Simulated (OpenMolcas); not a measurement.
# CH4BFO (SMILES OCBF): a chain of runs, part 2 of 3

OpenMolcas 26.06. The steps go on from the part before.

**5. An energy scan at SC-NEVPT2(2,2)/ANO-RCC-VDZP (DKH2, RICD fitting, pt2 variant SC-NEVPT2) (run 4)**

Input file step4.inp:

```
* CH4BFO NEVPT2
>>> EXPORT MOLCAS_PRINT=2
>>> COPY $CurrDir/step2.RasOrb $Project.RasOrb
>>> ForEach K in (1, 2, 3, 4, 5, 6, 7, 8, 9)

&GATEWAY
 Coord=$CurrDir/point$K.xyz
 Basis=ANO-RCC-VDZP
 Group=NoSym
 RICD

&SEWARD

&RASSCF
 FileOrb=$Project.RasOrb
 Spin=1
 Nactel=2 0 0
 Inactive=15
 Ras2=2
 OrbListing=Nothing

&CASPT2
 SC-NEVPT2
 Frozen=4
>>> EndDo
```

Launch:

```
$ export MOLCAS_MEM=1860
$ pymolcas step4.inp > step4.log
```

Log:

```text
--- Start Module: gateway ---

                                              &GATEWAY

                       available to each process: 1.9 GB of memory, 1 thread

++    Symmetry information:
      ---------------------

                    Character Table for C1

                             E
                    a        1  x, y, xy, Rz, z, xz, Ry, yz, Rx, I
--

++    Basis set information:
      ----------------------

      Basis set label: O.ANO-RCC...3S2P1D.

      Electronic valence basis set:
      ------------------
      Associated Effective Charge   8.000000 au
      Associated Actual Charge      8.000000 au
      Nuclear Model: Point charge

      Shell  nPrim  nBasis  Cartesian Spherical Contaminant
         s      14       3        X
         p       9       2        X
         d       4       1                 X

      Basis set label: C.ANO-RCC...3S2P1D.

      Electronic valence basis set:
      ------------------
      Associated Effective Charge   6.000000 au
      Associated Actual Charge      6.000000 au
      Nuclear Model: Point charge

      Shell  nPrim  nBasis  Cartesian Spherical Contaminant
         s      14       3        X
         p       9       2        X
         d       4       1                 X

      Basis set label: B.ANO-RCC...3S2P1D.

      Electronic valence basis set:
      ------------------
      Associated Effective Charge   5.000000 au
      Associated Actual Charge      5.000000 au
      Nuclear Model: Point charge

      Shell  nPrim  nBasis  Cartesian Spherical Contaminant
         s      14       3        X
         p       9       2        X
         d       5       1                 X

      Basis set label: F.ANO-RCC...3S2P1D.

      Electronic valence basis set:
      ------------------
      Associated Effective Charge   9.000000 au
      Associated Actual Charge      9.000000 au
      Nuclear Model: Point charge

      Shell  nPrim  nBasis  Cartesian Spherical Contaminant
         s      14       3        X
         p       9       2        X
         d       4       1                 X

      Basis set label: H.ANO-RCC...2S1P.

      Electronic valence basis set:
      ------------------
      Associated Effective Charge   1.000000 au
      Associated Actual Charge      1.000000 au
      Nuclear Model: Point charge

      Shell  nPrim  nBasis  Cartesian Spherical Contaminant
         s       8       2        X
         p       4       1        X
--

++    Molecular structure info:
      -------------------------

                    ************************************************
                    **** Cartesian Coordinates / bohr, angstrom ****
                    ************************************************

     Center  Label                x              y              z                     x              y              z
        1      O1              -2.531073       1.278135      -0.332898             -1.339386       0.676360      -0.176162
        2      C2               0.035931       0.640164      -0.038668              0.019014       0.338760      -0.020462
        3      B3               0.509686      -2.264345       0.130652              0.269714      -1.198240       0.069138
[... 4 lines of this table left out ...]
        8      H8               2.611817      -3.083353       0.385387              1.382114      -1.631640       0.203938

                    ***************************************
                    *    InterNuclear Distances / bohr    *
                    ***************************************

               1 O1            2 C2            3 B3            4 F4            5 H5            6 H6
    1 O1       0.000000
    2 C2       2.661407        0.000000
    3 B3       4.691509        2.947759        0.000000
    4 F4       5.204712        4.540919        2.241215        0.000000
    5 H5       1.812873        3.672598        6.250518        6.995322        0.000000
    6 H6       3.961630        2.088302        4.071787        5.851065        4.428523        0.000000
    7 H7       3.961593        2.088378        4.071187        5.849338        4.428327        3.303253
    8 H8       6.781432        4.547481        2.270379        3.862562        8.165355        5.053990

               7 H7            8 H8
    7 H7       0.000000
    8 H8       5.054505        0.000000

                    *******************************************
                    *    InterNuclear Distances / angstrom    *
                    *******************************************

               1 O1            2 C2            3 B3            4 F4            5 H5            6 H6
    1 O1       0.000000
    2 C2       1.408356        0.000000
    3 B3       2.482640        1.559887        0.000000
    4 F4       2.754215        2.402951        1.186000        0.000000
    5 H5       0.959331        1.943455        3.307632        3.701765        0.000000
    6 H6       2.096404        1.105082        2.154697        3.096250        2.343474        0.000000
    7 H7       2.096385        1.105122        2.154379        3.095336        2.343370        1.748006
    8 H8       3.588579        2.406423        1.201433        2.043980        4.320920        2.674456

               7 H7            8 H8
    7 H7       0.000000
    8 H8       2.674729        0.000000

[... 158 lines left out ...]
                                         RASSCF iterations: Energy and convergence statistics
[... 22 lines left out ...]
      conf/sym  11     Coeff  Weight
[... 24 lines left out ...]
      Final state energy(ies):
[... 83 lines left out ...]
      Spin density orbitals for root   1 are written to the SPDORB.1 file
[... 93 lines left out ...]
      Reference energy:        -239.4673185288
[... 16 lines left out ...]
      Total energy:            -240.0552870130
[... 326 lines left out ...]
      Convergence after 10 iterations
[... 16 lines left out ...]
      Natural orbitals and occupation numbers for root  1
[... 23 lines left out ...]
::    RASSCF root number  1 Total energy:   -239.48991463
[... 92 lines left out ...]
 ###    WARNING: User changed nr of frozen orbitals.                         ###
[... 84 lines left out ...]
      Total energy:            -240.0798813142
[... 15 lines left out ...]
      Reference weight:           0.85526
[... 332 lines left out ...]
      Note: transformation to natural orbitals
[... 12 lines left out ...]
      *                                                    Final results                                                     *
[... 20 lines left out ...]
      Von Neumann Entropy (Root   1) =  0.07427
[... 137 lines left out ...]
      Imaginary shift                            0.00
[... 40 lines left out ...]
      Reference weight:           0.85276
[... 27 lines left out ...]
::    SC-NEVPT2 Root  1     Total energy:   -240.07256867
[... 320 lines left out ...]
      printout of CI-coefficients larger than  0.05 for root  1
[... 12 lines left out ...]
++    Final optimization conditions:
[... 46 lines left out ...]
      Dipole Moment (debye):
[... 126 lines left out ...]
 Compute H0 matrices for state    1
[... 29 lines left out ...]
  FINAL SC-NEVPT2 RESULT:
[... 251 lines left out ...]
      Nuclear repulsion energy =  101.32020114
[... 90 lines left out ...]
      energy=    -239.394477
[... 15 lines left out ...]
      RASSCF energy for state  1                   -239.39447718
[... 93 lines left out ...]
      Natural orbitals for root   1 are written to the RASORB.1 file
[... 92 lines left out ...]
  FINAL PC-NEVPT2 RESULT:
[... 15 lines left out ...]
      Reference energy:        -239.3944771770
[... 318 lines left out ...]
                                         RASSCF iterations: Energy and convergence statistics
[... 22 lines left out ...]
      conf/sym  11     Coeff  Weight
[... 24 lines left out ...]
      Final state energy(ies):
[... 84 lines left out ...]
      Spin density orbitals for root   1 are written to the SPDORB.1 file
[... 93 lines left out ...]
      Reference energy:        -239.3400752351
[... 16 lines left out ...]
      Total energy:            -239.9213145039
[... 325 lines left out ...]
      Convergence after 18 iterations
[... 16 lines left out ...]
      Natural orbitals and occupation numbers for root  1
[... 23 lines left out ...]
::    RASSCF root number  1 Total energy:   -239.29804806
[... 93 lines left out ...]
 ###    WARNING: User changed nr of frozen orbitals.                         ###
[... 84 lines left out ...]
      Total energy:            -239.8630849557
[... 15 lines left out ...]
      Reference weight:           0.85321
[... 331 lines left out ...]
      Note: transformation to natural orbitals
[... 12 lines left out ...]
      *                                                    Final results                                                     *
[... 20 lines left out ...]
      Von Neumann Entropy (Root   1) =  0.90137
[... 138 lines left out ...]
      Imaginary shift                            0.00
[... 40 lines left out ...]
      Reference weight:           0.85849
[... 27 lines left out ...]
::    SC-NEVPT2 Root  1     Total energy:   -239.82322395
[... 320 lines left out ...]
      printout of CI-coefficients larger than  0.05 for root  1
[... 12 lines left out ...]
++    Final optimization conditions:
[... 46 lines left out ...]
      Dipole Moment (debye):
[... 11 lines left out ...]
      LoProp population analysis for root number:  1
      -----------------------------------------------

++    LoProp analysis:
      ----------------

++    Static properties:
      ------------------

      LoProp Charges per center

                   O1       C2       B3       F4       H5       H6       H7       H8
      Nuclear      8.0000   6.0000   5.0000   9.0000   1.0000   1.0000   1.0000   1.0000
      Electronic  -8.5585  -6.0538  -4.8913  -9.0059  -0.6677  -0.9087  -0.9087  -1.0054

      Total       -0.5585  -0.0538   0.1087  -0.0059   0.3323   0.0913   0.0913  -0.0054
--

      Natural Bond Order analysis for root number:  1

++    Natural Bond Order analysis
      ---------------------------
      Based on LoProp computed density
      -------------------------------------------------------------------------------------
      Atom A       Atom B       Bond Order
      -------------------------------------------------------------------------------------
      NBO located      0.999 non-bonded electrons on atom O1
      NBO located      0.977 non-bonded electrons on atom O1
      NBO located      0.997 non-bonded electrons on atom C2
      NBO located      0.995 non-bonded electrons on atom B3
      NBO located      1.000 non-bonded electrons on atom F4
      NBO located      1.000 non-bonded electrons on atom F4
      NBO located      1.001 non-bonded electrons on atom F4
      The remaining   11.033 electrons are to be considered as diffuse
--

--

      Average orbitals are written to the RASORB file
      Natural orbitals for root   1 are written to the RASORB.1 file
      Spin density orbitals for root   1 are written to the SPDORB.1 file

--- Stop Module: rasscf /rc=_RC_ALL_IS_WELL_ ---
--- Module rasscf spent 3 seconds ---

--- Start Module: caspt2 ---

                                              &CASPT2

                       available to each process: 1.9 GB of memory, 1 thread

 ###############################################################################
 ###    WARNING: User changed nr of frozen orbitals.                         ###
 ###############################################################################

++    Wave function specifications:
      -----------------------------

      Number of closed shell electrons          22
      Number of electrons in active shells       2
      Max number of holes in RAS1 space          0
      Max number of electrons in RAS3 space      0
      Number of inactive orbitals               11
      Number of active orbitals                  2
      Number of secondary orbitals              59
      Spin quantum number                      0.0
      State symmetry                             1
      Number of CSFs                             3
      Number of CASSCF root(s) available         1
      NEVPT2 state passed to geometry opt.       1
      A file JOBMIX will be created
      This is a CASSCF or RASSCF reference function
--

++    Orbital specifications:
      -----------------------

      Symmetry species                           1
                                                 a
      Frozen orbitals                            4
      Inactive orbitals                         11
      Active orbitals                            2
      Secondary orbitals                        59
      Deleted orbitals                           0
      Number of basis functions                 76
--

++    NEVPT2 specifications:
      ----------------------

      Type of calculation                        SS-NEVPT2
      Internal contraction for energies          partially and strongly contracted
                                                 (PC-NEVPT2 and SC-NEVPT2)
      Denominator threshold for SC-NEVPT2        1.00E-09
      Fock operator                              state-specific
      0th-order Hamiltonian                      DYALL
      IPEA shift                                 0.00
      Real shift                                 0.00
      Imaginary shift                            0.00
      The input orbitals will be transformed to quasi-canonical
--

--------------------------------------------------------------------------------
 Estimated memory requirements:
  POLY3 :                   250070
  RHS:                      504376
  SIGMA :                   483640
  PRPCTL:                        0
 Available workspace:    232486362

++ NEVPT2 computation for group   1

********************************************************************************
 Multi-State initialization phase begins for group   1
--------------------------------------------------------------------------------
********************************************************************************
 Compute H0 matrices for state    1
--------------------------------------------------------------------------------
--------------------------------------------------------------------------------
 H0 matrices have been computed.

********************************************************************************
  NEVPT2 EQUATION SOLUTION
--------------------------------------------------------------------------------

  Total nr of NEVPT2 parameters:
   Before reduction:      314811
   After  reduction:      306357

 Variance of |WF0>:       2.1791872599
-----------------------------------------------------------------------------------------------------------------------------

  FINAL PC-NEVPT2 RESULT:

      Reference energy:        -239.2686585543
      E2 (Non-variational):      -0.5421416649
      E2 (Variational):          -0.5421416649
      Total energy:            -239.8108002192
      Residual norm:              0.0000000000
      Reference weight:           0.86028

      Contributions to the PC-NEVPT2 correlation energy
      Active & Virtual Only:         -0.0000491263
      One Inactive Excited:          -0.0635199195
      Two Inactive Excited:          -0.4785726191

  FINAL SC-NEVPT2 RESULT:

      Reference energy:        -239.2686585543
      E2 (Non-variational):      -0.5421027221
      E2 (Variational):          -0.5421027221
      Total energy:            -239.8107612763
      Residual norm:              0.0000000000
      Reference weight:           0.86034

      Contributions to the SC-NEVPT2 correlation energy
      Active & Virtual only:         -0.0000491432
      One Inactive Excited:          -0.0634813810
      Two Inactive Excited:          -0.4785721979

   (Skip denominator check etc. with SC-NEVPT2 wavefunction)

   (Skipping property calculation,
    use PROP keyword to activate)
--

  Total SC-NEVPT2 energies:
::    SC-NEVPT2 Root  1     Total energy:   -239.81076128

  A NEW JOBIPH FILE NAMED 'JOBMIX' IS PREPARED.
********************************************************************************
--- Stop Module: caspt2 /rc=_RC_ALL_IS_WELL_ ---

>>> END FOREACH

.##################.
.# Happy landing! #.
.##################.

    Timing: Wall=54.57 User=49.68 System=4.76
```

Run time: 55 s. Hardware: 1 thread of Intel Xeon Platinum 8375C at 2.90GHz (Ice Lake), shared host; peak memory 0.086 GiB.

The scan, from its lowest point:

```tsv
F4–B3 (Å)	energy (kJ/mol)
1.186	64.3
1.317	0.0
1.449	18.9
1.647	108.5
1.910	252.6
2.240	416.0
2.635	569.8
3.162	673.6
3.952	706.3
```

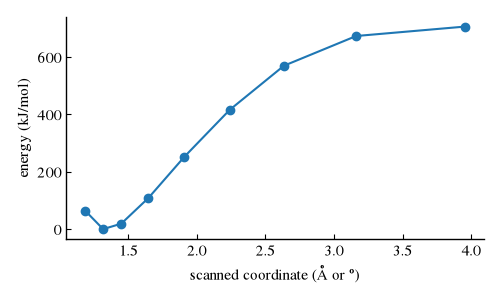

Energy along the scan.

(Continued in part 3 of 3.)
